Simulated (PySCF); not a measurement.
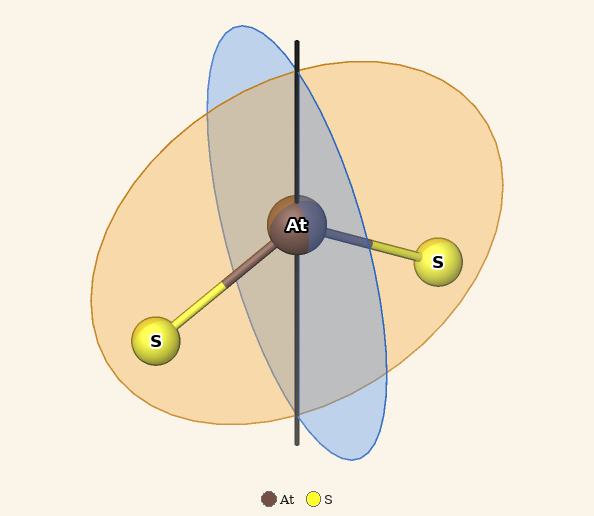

All proper rotation axes (lines) and mirror planes (discs) of the structure are drawn in. Depth is shown by fading: the farther an atom, the more it takes the colour of the background. Charge −1, singlet. The geometry was computed by an optimisation with PBE0/def2-TZVPD with core potentials.

**What is the order of each axis, and which point group results?**

It has 1 C2 axis and 2 mirror planes. Point group C2v. The group has 4 operations. The geometry is achiral, and symmetry allows a dipole moment.

The run behind this (3 atoms in its input) took 31 s of wall time on 4 threads (processor not recorded).
